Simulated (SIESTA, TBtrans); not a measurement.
# Green-function transport: 5 atomic layers of ZnSe(001), Se-terminated, between Al(100) leads (relaxed at zero bias, lead layers held), first of a series, part 2 of 4

How does the conductance change along a series of junctions, the first being 5 atomic layers of ZnSe(001), Se-terminated, between Al(100) leads (relaxed at zero bias, lead layers held)? The current runs along the third cell vector; the first and last atoms are layers of the leads.

SIESTA 5.4.2 and TBtrans 5.4.2; PBE, numerical atomic orbitals (DZP), PseudoDojo norm-conserving files converted to PSML; Green functions with half-infinite leads (the session's first sound run).

So far. Step 2 (Relaxation with the leads held): The path lists 10 of the run's 11 geometries; the energy of the last one is missing from the table. From the first geometry to the last the energy changes by -1.75 eV.

**3. One principal layer of the lead**

This step: PBE, numerical atomic orbitals (DZP), PseudoDojo norm-conserving files converted to PSML; periodic bulk run (SIESTA 5.4.2).

System of this step: principal layer of the lead. The cell holds 8 atoms: 8 Al. Its edges and angles: a = 4.040 Å, b = 4.040 Å, c = 8.080 Å, α = 90.0°, β = 90.0°, γ = 90.0°. The structure's axis is c.

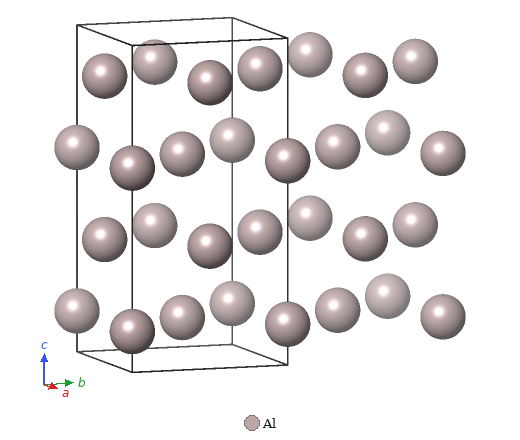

The cell of this step (aluminium light grey). 1×2×1 cells are drawn. Some periodic images of atoms are drawn too.

The half-infinite leads enter through self-energies, which come from the Hamiltonian of one bulk principal layer. This run also gives the lead's Fermi level, to which the junction is matched.

The input, ELEC.fdf:

```
SystemLabel ELEC
NumberOfAtoms 8
NumberOfSpecies 3
%block ChemicalSpeciesLabel
  1 13 Al
  2 34 Se
  3 30 Zn
%endblock ChemicalSpeciesLabel
LatticeConstant 1.0 Ang
%block LatticeVectors
  4.040000 0.000000 0.000000
  0.000000 4.040000 0.000000
  0.000000 0.000000 8.080000
%endblock LatticeVectors
AtomicCoordinatesFormat Ang
%block AtomicCoordinatesAndAtomicSpecies
  0.000000 0.000000 1.010000 1
  2.020000 2.020000 1.010000 1
  2.020000 0.000000 3.030000 1
  0.000000 2.020000 3.030000 1
  0.000000 0.000000 5.050000 1
  2.020000 2.020000 5.050000 1
  2.020000 0.000000 7.070000 1
  0.000000 2.020000 7.070000 1
%endblock AtomicCoordinatesAndAtomicSpecies
XC.Functional GGA
XC.Authors PBE
PAO.BasisSize DZP
PAO.EnergyShift 0.01 Ry
PAO.SplitNorm 0.15
Mesh.Cutoff 300 Ry
ElectronicTemperature 300 K
Spin non-polarized
MaxSCFIterations 200
SCF.MustConverge true
SCF.DM.Tolerance 0.0001
SCF.H.Tolerance 0.001 eV
SCF.Mixer.Method Pulay
SCF.Mixer.Weight 0.05
SCF.Mixer.History 10
WriteMullikenPop 1
%block kgrid.MonkhorstPack
  6 0 0 0.0
  0 6 0 0.0
  0 0 12 0.0
%endblock kgrid.MonkhorstPack
Diag.ParallelOverK true
TS.HS.Save true
TS.DE.Save true
```

Command:

```
$ OMP_NUM_THREADS=1 mpirun -n 8 siesta ELEC.fdf > s0.lead.out
```

Output:

```text
[set-up: chosen lines alone; mixer, timer, moment and ruler lines and repeats of a warning are left out throughout]
                           *  WELCOME TO SIESTA  *
reinit: Reading from file ELEC.fdf
reinit: System Label: ELEC
Semicore shell(s) with 10 electrons included in the valence for Se
Semicore shell(s) with  8 electrons included in the valence for Zn
%block PAO.Basis                 # Define Basis set
# WARNING: This information might be incomplete!
Al                    2                    # Species label, number of l-shells
 n=3   0   2                         # n, l, Nzeta
   6.130      4.449
   1.000      1.000
 n=3   1   2 P   1                   # n, l, Nzeta, Polarization, NzetaPol
   7.969      5.883
   1.000      1.000
Se                    4                    # Species label, number of l-shells
 n=4   0   2                         # n, l, Nzeta
   4.566      3.195
   1.000      1.000
 n=4   1   2                         # n, l, Nzeta
   5.831      4.139
   1.000      1.000
 n=3   2   1                         # n, l, Nzeta
   2.360
   1.000
 n=4   2   1                         # n, l, Nzeta
   5.831
   1.000
Zn                    5                    # Species label, number of l-shells
 n=3   0   1                         # n, l, Nzeta
   2.063
   1.000
 n=4   0   2                         # n, l, Nzeta
   5.524      3.917
   1.000      1.000
 n=3   1   1                         # n, l, Nzeta
   2.281
   1.000
 n=4   1   1                         # n, l, Nzeta
   5.524
   1.000
 n=3   2   2                         # n, l, Nzeta
   3.525      2.132
   1.000      1.000
%endblock PAO.Basis
siesta: System type = bulk
initatomlists: Number of atoms, orbitals, and projectors:      8   104   144
redata: Spin configuration                          = none
redata: Mesh Cutoff                                 =   300.0000 Ry
redata: Max. number of SCF Iter                     =      200
Total number of electrons:    24.000000
siesta: k-grid: Number of k-points = 240
Attempting to read DM from file... Failed...
InitMesh: MESH = 48 x 48 x 90 = 207360
InitMesh: Mesh cutoff (required, used) =   300.000   342.897 Ry
[...]
iscf     Eharris(eV)        E_KS(eV)     FreeEng(eV)     dDmax    Ef(eV) dHmax(eV)
   scf:    1     -481.147680     -503.928052     -503.934870  1.649120 -4.636061  0.067305
   scf:    2     -503.929862     -503.928957     -503.935761  0.001825 -4.638012  0.063759
   scf:    3     -503.944766     -503.937047     -503.943598  0.031356 -4.674405  0.000718
   scf:    4     -503.937047     -503.937047     -503.943599  0.000088 -4.674421  0.000393
SCF Convergence by DM+H criterion
max |DM_out - DM_in|         :     0.0000877508
max |H_out - H_in|      (eV) :     0.0003925654
SCF cycle converged after 4 iterations
[...]
siesta: E_KS(eV) =             -503.9370
[...]
Max    0.000103    constrained
[...]
siesta: Final energy (eV):
siesta:  Band Struct. =    -218.885839
siesta:       Kinetic =     184.733622
siesta:       Hartree =       0.758902
siesta:         Edftu =       0.000000
siesta:       Eso     =       0.000000
siesta:    Ext. field =       0.000000
siesta:         Exch. =    -201.165677
siesta:         Corr. =     -34.619738
siesta:     Bulk bias =       0.000000
siesta:   Exch.-corr. =    -235.785414
siesta:  Ion-electron =    -168.998655
siesta:       Ion-ion =    -284.645500
siesta:       Ekinion =       0.000000
siesta: D3 dispersion =       0.000000
siesta:         Total =    -503.937047
siesta:         Fermi =      -4.674421
[...]
WARNING: BASIS_ENTHALPY and BASIS_HARRIS_ENTHALPY files are deprecated. They will be removed in future releases.
[...]
Mulliken Atomic Populations:
Atom #   charge [q] valence [e]  Species
     1     0.000000    3.000000  Al
     2     0.000000    3.000000  Al
     3     0.000000    3.000000  Al
     4    -0.000000    3.000000  Al
     5     0.000000    3.000000  Al
     6    -0.000000    3.000000  Al
     7    -0.000000    3.000000  Al
     8    -0.000000    3.000000  Al
--------------------
 Total    -0.000000
[...]
Job completed
Job completed
```

It took 19 s on 8 MPI ranks of Arm Neoverse N1, shared host; peak memory 1.8 GiB.

This step gave:

```yaml
free_energy: -503.9436 eV
fermi_energy: -4.674 eV
orbitals: 104
largest_coupling_past_the_next_principal_layer: 0 eV
```

SIESTA lists orbital radii in bohr. The longest on the lead's atoms, 7.97 bohr, is 4.22 Å, so two such orbitals overlap up to 8.43 Å; the nearest atoms of layers two apart are 10.30 Å apart. The projectors of the pseudopotentials let the Hamiltonian reach a little farther than the overlap.

A principal layer may touch only the next one. The stored Hamiltonian has no element past the next layer.

**4. The junction at zero bias, 31 atoms, case layers 5**

This step: PBE, numerical atomic orbitals (DZP), PseudoDojo norm-conserving files converted to PSML; periodic run of the junction (SIESTA 5.4.2).

System of this step: 5 atomic layers of ZnSe(001), Se-terminated, between Al(100) leads as built, then relaxed. The cell holds 31 atoms: 26 Al, 3 Se and 2 Zn. Cell: a = 4.040 Å, b = 4.040 Å, c = 32.916 Å, α = 90.0°, β = 90.0°, γ = 90.0°. Regions: left electrode layer, 8 atoms (8 Al); scattering region, 15 atoms (10 Al, 3 Se and 2 Zn); right electrode layer, 8 atoms (8 Al). The structure's axis is c.

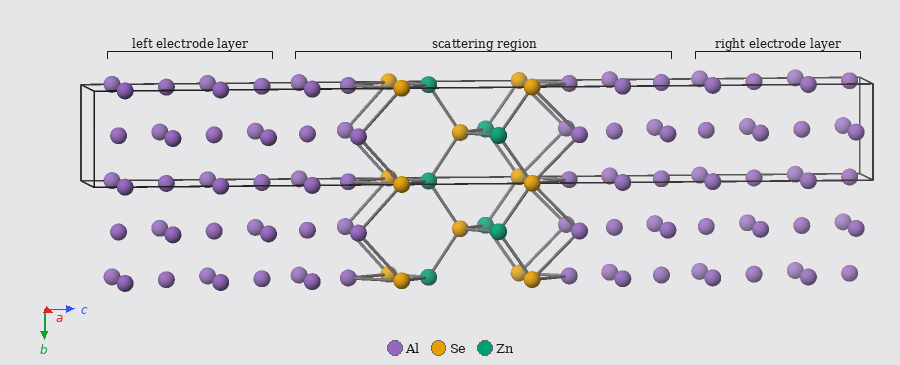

The cell of this step (aluminium purple, selenium orange, zinc teal). 1×2×1 cells are drawn. Some periodic images of atoms are drawn too.

The junction runs as a periodic cell, and its Hamiltonian is saved for the transmission.

The input, DEV.fdf:

```
SystemLabel DEV
NumberOfAtoms 31
NumberOfSpecies 3
%block ChemicalSpeciesLabel
  1 13 Al
  2 34 Se
  3 30 Zn
%endblock ChemicalSpeciesLabel
LatticeConstant 1.0 Ang
%block LatticeVectors
  4.040000 0.000000 0.000000
  0.000000 4.040000 0.000000
  0.000000 0.000000 32.915757
%endblock LatticeVectors
AtomicCoordinatesFormat Ang
%block AtomicCoordinatesAndAtomicSpecies
  0.000000 0.000000 1.010000 1
  2.020000 2.020000 1.010000 1
  2.020000 0.000000 3.030000 1
  0.000000 2.020000 3.030000 1
  0.000000 0.000000 5.050000 1
  2.020000 2.020000 5.050000 1
  2.020000 0.000000 7.070000 1
  0.000000 2.020000 7.070000 1
  -0.000000 0.000000 8.916654 1
  2.020000 2.020000 8.992596 1
  2.020000 -0.000000 10.720803 1
  0.000000 2.020000 10.868727 1
  -0.000000 0.000000 12.701796 2
  2.020000 0.000000 14.111541 3
  2.020000 2.020000 15.452065 2
  -0.000000 2.020000 16.792757 3
  0.000000 0.000000 18.213162 2
  2.020000 -0.000000 20.055404 1
  -0.000000 2.020000 20.213878 1
  0.000000 0.000000 22.042966 1
  2.020000 2.020000 21.963444 1
  2.020000 -0.000000 23.953117 1
  -0.000000 2.020000 23.950142 1
  0.000000 0.000000 25.845757 1
  2.020000 2.020000 25.845757 1
  2.020000 0.000000 27.865757 1
  0.000000 2.020000 27.865757 1
  0.000000 0.000000 29.885757 1
  2.020000 2.020000 29.885757 1
  2.020000 0.000000 31.905757 1
  0.000000 2.020000 31.905757 1
%endblock AtomicCoordinatesAndAtomicSpecies
XC.Functional GGA
XC.Authors PBE
PAO.BasisSize DZP
PAO.EnergyShift 0.01 Ry
PAO.SplitNorm 0.15
Mesh.Cutoff 300 Ry
ElectronicTemperature 300 K
Spin non-polarized
MaxSCFIterations 200
SCF.MustConverge true
SCF.DM.Tolerance 0.0001
SCF.H.Tolerance 0.001 eV
SCF.Mixer.Method Pulay
SCF.Mixer.Weight 0.05
SCF.Mixer.History 10
WriteMullikenPop 1
%block kgrid.MonkhorstPack
  6 0 0 0.0
  0 6 0 0.0
  0 0 2 0.0
%endblock kgrid.MonkhorstPack
%block TS.Elecs
  Left
  Right
%endblock TS.Elecs
%block TS.Elec.Left
  HS ELEC.TSHS
  DM-init bulk
  chemical-potential Left
  semi-inf-direction -A3
  electrode-position 1
  bulk true
  Eta 0.0001 eV
  Out-of-core true
  tbt.Out-of-core false
%endblock TS.Elec.Left
%block TS.Elec.Right
  HS ELEC.TSHS
  DM-init bulk
  chemical-potential Right
  semi-inf-direction +A3
  electrode-position end -1
  bulk true
  Eta 0.0001 eV
  Out-of-core true
  tbt.Out-of-core false
%endblock TS.Elec.Right
%block TS.ChemPots
  Left
  Right
%endblock TS.ChemPots
%block TS.ChemPot.Left
  mu V/2
  contour.eq
    begin
      C-Left
      T-Left
    end
%endblock TS.ChemPot.Left
%block TS.Contour.C-Left
  part circle
  from -150.0 eV + V/2 to -10 kT + V/2
  points 40
  method g-legendre
%endblock TS.Contour.C-Left
%block TS.Contour.T-Left
  part tail
  from prev to inf
  points 10
  method g-fermi
%endblock TS.Contour.T-Left
%block TS.ChemPot.Right
  mu -V/2
  contour.eq
    begin
      C-Right
      T-Right
    end
%endblock TS.ChemPot.Right
%block TS.Contour.C-Right
  part circle
  from -150.0 eV - V/2 to -10 kT - V/2
  points 40
  method g-legendre
%endblock TS.Contour.C-Right
%block TS.Contour.T-Right
  part tail
  from prev to inf
  points 10
  method g-fermi
%endblock TS.Contour.T-Right
TS.Elecs.Neglect.Principal true
TS.Contours.Eq.Pole 2.5 eV
%block TS.Contours.nEq
  neq
%endblock TS.Contours.nEq
%block TS.Contour.nEq.neq
  part line
  from -|V|/2 - 5 kT to |V|/2 + 5 kT
  delta 0.02 eV
  method mid-rule
%endblock TS.Contour.nEq.neq
Diag.ParallelOverK true
SaveElectrostaticPotential true
DM.UseSaveDM true
SolutionMethod diagon
TS.HS.Save true
```

Command:

```
$ OMP_NUM_THREADS=1 mpirun -n 8 siesta DEV.fdf > s0.scf0.out
```

Output:

```text
[set-up: chosen lines alone; mixer, timer, moment and ruler lines and repeats of a warning are left out throughout]
                           *  WELCOME TO SIESTA  *
reinit: Reading from file DEV.fdf
reinit: System Label: DEV
Semicore shell(s) with 10 electrons included in the valence for Se
Semicore shell(s) with  8 electrons included in the valence for Zn
# WARNING: This information might be incomplete!
siesta: System type = bulk
initatomlists: Number of atoms, orbitals, and projectors:     31   430   558
redata: Spin configuration                          = none
redata: Mesh Cutoff                                 =   300.0000 Ry
redata: Max. number of SCF Iter                     =      200
Total number of electrons:   166.000000
siesta: k-grid: Number of k-points = 46
Attempting to read DM from file... Failed...
InitMesh: MESH = 48 x 48 x 360 = 829440
InitMesh: Mesh cutoff (required, used) =   300.000   330.597 Ry
[...]
iscf     Eharris(eV)        E_KS(eV)     FreeEng(eV)     dDmax    Ef(eV) dHmax(eV)
   scf:    1     3485.753762   -14143.714067   -14143.737555  1.950026 -2.744458748.878288
   scf:    2   194501.798545    36581.128047    36581.111982 37.454405 -8.844122**********
   scf:    3   -42814.400104   -17387.058439   -17387.088321 36.332447 -3.723260506.535520
   scf:    4   -11448.053920   -20851.668227   -20851.690088  4.300397 -4.229977293.455331
   scf:    5   -23166.363401   -22202.271414   -22202.303653  0.210235 -4.005265172.981563
   scf:    6   -22126.840534   -22164.806817   -22164.839582  0.009140 -4.013149177.531800
   scf:    7   -20633.361907   -22490.520596   -22490.542570  1.089251 -3.633497131.429831
   scf:    8   -22519.989697   -22505.727745   -22505.752820  0.192100 -3.646442129.929902
   scf:    9   -23027.378722   -22833.149853   -22833.172797  0.569295 -3.784799 55.068837
   scf:   10   -22834.216001   -22833.692028   -22833.714944  0.005981 -3.788653 54.916240
   scf:   11   -22925.850013   -22893.652407   -22893.679877  0.147304 -3.849894 20.375316
   scf:   12   -22896.224995   -22895.154003   -22895.182475  0.063138 -3.932567 18.707870
   scf:   13   -22899.683759   -22903.191448   -22903.220435  0.060420 -3.960536  5.524948
   scf:   14   -22903.432915   -22903.318921   -22903.347933  0.004491 -3.958538  4.758265
   scf:   15   -22903.144765   -22903.553351   -22903.581798  0.056875 -3.939997  1.932937
   scf:   16   -22903.624448   -22903.648168   -22903.676904  0.017571 -3.949769  0.821721
   scf:   17   -22903.645766   -22903.650241   -22903.679007  0.003732 -3.953410  0.930103
   scf:   18   -22903.660491   -22903.657326   -22903.685987  0.008876 -3.957305  0.436189
   scf:   19   -22903.658038   -22903.658704   -22903.687326  0.003037 -3.960289  0.143681
   scf:   20   -22903.660136   -22903.659613   -22903.688197  0.003098 -3.966880  0.053946
   scf:   21   -22903.659895   -22903.659768   -22903.688326  0.001678 -3.970786  0.034497
   scf:   22   -22903.659823   -22903.659799   -22903.688354  0.000337 -3.971592  0.017147
   scf:   23   -22903.659878   -22903.659848   -22903.688392  0.000632 -3.972819  0.003220
   scf:   24   -22903.659849   -22903.659849   -22903.688393  0.000055 -3.972829  0.003133
   scf:   25   -22903.659851   -22903.659850   -22903.688395  0.000089 -3.972887  0.003132
   scf:   26   -22903.659851   -22903.659851   -22903.688397  0.000133 -3.973123  0.001169
   scf:   27   -22903.659851   -22903.659851   -22903.688398  0.000047 -3.973184  0.000816
SCF Convergence by DM+H criterion
max |DM_out - DM_in|         :     0.0000474470
max |H_out - H_in|      (eV) :     0.0008157931
SCF cycle converged after 27 iterations
[...]
siesta: E_KS(eV) =           -22903.6599
[...]
Max    0.520528    constrained
[...]
siesta: Final energy (eV):
siesta:  Band Struct. =   -4289.349968
siesta:       Kinetic =   12076.490521
siesta:       Hartree =   51318.644391
siesta:         Edftu =       0.000000
siesta:       Eso     =       0.000000
siesta:    Ext. field =       0.000000
siesta:         Exch. =   -3695.836071
siesta:         Corr. =    -278.621319
siesta:     Bulk bias =       0.000000
siesta:   Exch.-corr. =   -3974.457390
siesta:  Ion-electron = -115458.193013
siesta:       Ion-ion =   33133.855640
siesta:       Ekinion =       0.000000
siesta: D3 dispersion =       0.000000
siesta:         Total =  -22903.659851
siesta:         Fermi =      -3.973184
siesta: Atomic forces (eV/Ang):
siesta:      1   -0.000000    0.000000   -0.015337
siesta:      2   -0.000000    0.000000    0.020541
siesta:      3   -0.000000    0.000000   -0.002178
siesta:      4   -0.000000    0.000000   -0.008633
siesta:      5   -0.000000    0.000000   -0.147678
siesta:      6    0.000000   -0.000000   -0.012643
siesta:      7    0.000000    0.000000   -0.485494
siesta:      8    0.000000   -0.000000   -0.515595
siesta:      9   -0.000000    0.000000    0.024747
siesta:     10    0.000000   -0.000000    0.016668
siesta:     11   -0.000000   -0.000000   -0.117647
siesta:     12    0.000000    0.000000   -0.074875
siesta:     13    0.000000    0.000000    0.452455
siesta:     14   -0.000000    0.000000    0.078215
siesta:     15    0.000000    0.000000    0.005426
siesta:     16    0.000000    0.000000   -0.012108
siesta:     17   -0.000000    0.000000   -0.386657
siesta:     18   -0.000000    0.000000    0.174908
siesta:     19   -0.000000   -0.000000    0.223922
siesta:     20    0.000000    0.000000    0.035326
siesta:     21   -0.000000    0.000000    0.050916
siesta:     22    0.000000    0.000000   -0.170886
siesta:     23    0.000000   -0.000000   -0.147340
siesta:     24    0.000000    0.000000    0.520528
siesta:     25   -0.000000   -0.000000    0.388981
siesta:     26   -0.000000    0.000000    0.042566
siesta:     27    0.000000   -0.000000    0.032073
siesta:     28   -0.000000   -0.000000    0.040964
siesta:     29    0.000000    0.000000    0.009653
siesta:     30   -0.000000   -0.000000    0.008162
siesta:     31    0.000000    0.000000   -0.023904
siesta: ----------------------------------------
siesta:    Tot   -0.000000    0.000000    0.005076
[...]
WARNING: BASIS_ENTHALPY and BASIS_HARRIS_ENTHALPY files are deprecated. They will be removed in future releases.
[...]
Mulliken Atomic Populations:
Atom #   charge [q] valence [e]  Species
     1    -0.002551    3.002551  Al
     2    -0.004726    3.004726  Al
     3    -0.003229    3.003229  Al
     4    -0.003026    3.003026  Al
     5    -0.006956    3.006956  Al
     6    -0.014065    3.014065  Al
     7     0.044719    2.955281  Al
     8     0.036977    2.963023  Al
     9     0.034801    2.965199  Al
    10     0.156848    2.843152  Al
    11    -0.208159    3.208159  Al
    12    -0.178499    3.178499  Al
    13    -0.113066   16.113066  Se
    14     0.508158   19.491842  Zn
    15    -0.502242   16.502242  Se
    16     0.509853   19.490147  Zn
    17    -0.107790   16.107790  Se
    18    -0.184858    3.184858  Al
    19    -0.207796    3.207796  Al
    20     0.012022    2.987978  Al
    21     0.146509    2.853491  Al
    22     0.037198    2.962802  Al
    23     0.052676    2.947324  Al
    24     0.021857    2.978143  Al
    25     0.015053    2.984947  Al
    26    -0.012955    3.012955  Al
    27    -0.014708    3.014708  Al
    28    -0.004072    3.004072  Al
    29    -0.006043    3.006043  Al
    30    -0.000971    3.000971  Al
    31    -0.000958    3.000958  Al
--------------------
 Total    -0.000000
[...]
Job completed
Job completed
```

Run time: 4.1 min. Hardware: 8 MPI ranks; peak memory 2.9 GiB.

This step gave:

```
free energy  : -22903.6884 eV
Fermi energy : -3.973 eV
orbitals     : 430
lead step    : -0.08813 eV
```

This run is periodic; the leads' self-energies come in only at the next step. Counted from each run's Fermi level, the end layer's on-site energies lie 0.088 eV from those of the bulk electrode, a step that scatters a little. The largest force on an atom between the electrode layers is 0.45 eV/Å.

[end of part 2 of 4]

[Logs are printed without paths, hosts, clocks, repeated set-up lines and the standing remarks that a program may print on its own settings, such as how far it seeks lower states.]

[Hosts, paths, dates, database ids (printed as entryN), source tags and the programs' standing remarks are cut or masked in the printed files.]

[The hand estimate by Mott's formula is printed only where it lies within 25 % of the full integral.]
